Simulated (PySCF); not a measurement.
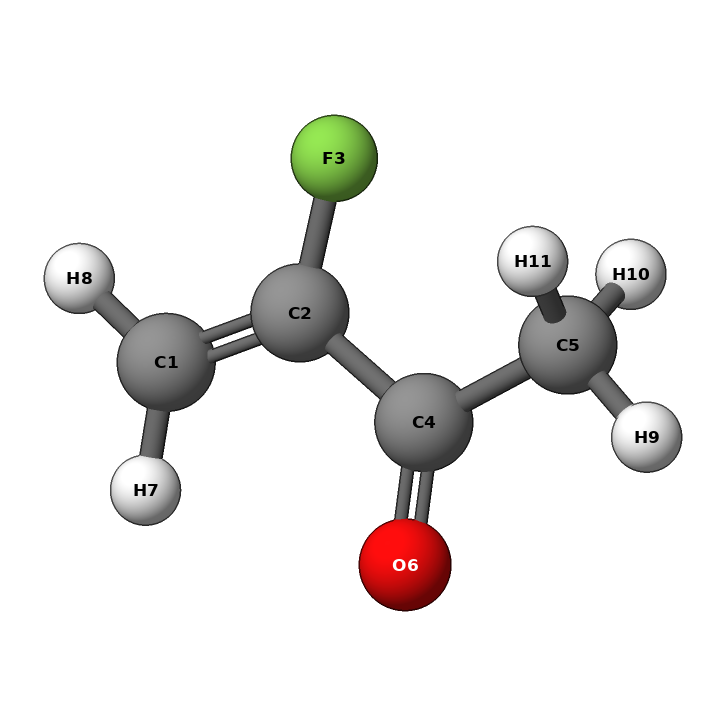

The questions are on isotropic NMR shieldings of the C atoms. The geometry was computed by an optimisation with PBE0-D3(BJ)/def2-SVP. No frequency run is at hand to confirm it as a minimum. Properties computed with GIAO PBE0/pcSseg-2 NMR shielding, non-relativistic, gas phase (PySCF 2.14.0).

Which C atom is the most shielded (lowest chemical shift)?

C5 (155.6 ppm).

Which C atom is the least shielded (highest chemical shift)?

C4 (−18.7 ppm).

How wide is the range of C shifts?

174.3 ppm.

Give the isotropic NMR shieldings of the C atoms atom by atom.

```tsv
atom	σ (ppm)
C1	77.0
C2	10.5
C4	−18.7
C5	155.6
```

Time and hardware: the PBE0/pcSseg-2 NMR shielding run behind this (11 atoms in its input) took 38 s of wall time on one thread (processor not recorded).
